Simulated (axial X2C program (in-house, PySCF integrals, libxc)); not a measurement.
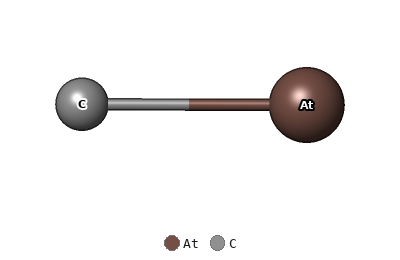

*The molecule at the reference distance of 2.367 Å.*

Relativistic diatomic calculation for AtC⁻

- system: AtC⁻, single determinant with Ω = 1. The distance is the PBE0 minimum at charge −1.
- method: expectation values, HF and Kohn-Sham, two-component X2C with atomic mean-field Coulomb and Gaunt terms, At dyall-acv3z, C dyall-av3z (cores contracted) (axial X2C program (in-house, PySCF integrals, libxc))

The input:
```
{"zs": [85, 6], "q": -1, "bas": ["dyall-acv3z", "dyall-av3z"], "r0": 2.22, "levels": ["PBE0", "HF", "LDA", "BP86", "r2SCAN"], "nst": 3}
```

The line is the task of a batch: nuclear charges, charge, bases, the levels to run, a first guess of the distance and further settings. This report covers the levels named above. The log is that of the reference distance, started from orbitals converged before.

The run was one of a batch that the task file lists, launched with:
```bash
python <driver script> task.json out
```

The program's output:
```
two-component X2C + atomic mean field  PBE0
basis functions 222  fitting functions 1206  grid points 5081
iter        total energy     max residual
   1     -22922.688564476     3.30e-05
   2     -22922.688564476     2.15e-06
converged
one-electron -31504.50274517  Coulomb 8917.34052090  exact exchange -105.00946270  xc functional -321.56264238  nuclear repulsion 114.01790349  atomic mean-field constant -22.97213863
```

Expectation values by level of theory:

| quantity | PBE0 | HF | LDA | BP86 | r2SCAN |
| --- | --- | --- | --- | --- | --- |
| effective field for an electron dipole moment (GV/cm) | −6.29 | −18.5 | −10.1 | −4.76 | −1.00 |
| field gradient at the first nucleus (a.u.) | 10.7 | 9.06 | 10.7 | 10.6 | 10.7 |
| field gradient at the second nucleus (a.u.) | 0.536 | 0.729 | 0.482 | 0.476 | 0.545 |
| A∥/gI, first nucleus (MHz) | −320 | −508 | −413 | −288 | −176 |
| A∥/gI, second nucleus (MHz) | −39.8 | 0.543 | −34.1 | −37.0 | −30.6 |

Each column comes from one determinant with 2 or more unpaired spinors, which can mix states, in a basis with contracted cores. The levels disagree widely: the effective field runs from −18.5 to −1.00 GV/cm, A∥/gI at the first nucleus runs from −508 to −176 MHz and A∥/gI at the second nucleus runs from −39.8 to 0.543 MHz. They may not all have settled in the same state, and these values aren't reliable properties of the molecule.

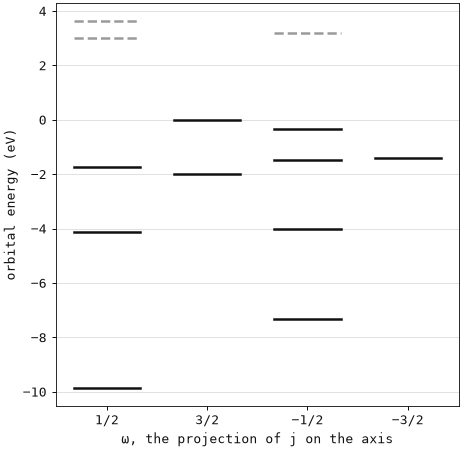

*Orbital energies (PBE0) near the frontier at 2.37 Å, filled (solid) and empty (dashed).*

The highest filled spinor (3/2; 54 % C p, 31 % At p) lies at 0.00 eV, the lowest empty one (1/2; 56 % At p, 36 % C p) at 3.03 eV. A filled level above zero is held only by the finite basis .

Results in brief:

- outcome: converged; the levels of theory disagree widely; a filled level lies above zero
- hardware: 1 thread of Arm Neoverse N1, 16 GiB of memory available, shared host
- wall time: 7.6 s
- peak memory: 0.44 GiB

Notes:

The highest filled level (PBE0, up to 0.00 eV) lies above zero. That is common for anions, where the functional's self-interaction leaves the outer electrons unbound; only the finite basis holds them, so such levels depend on it.
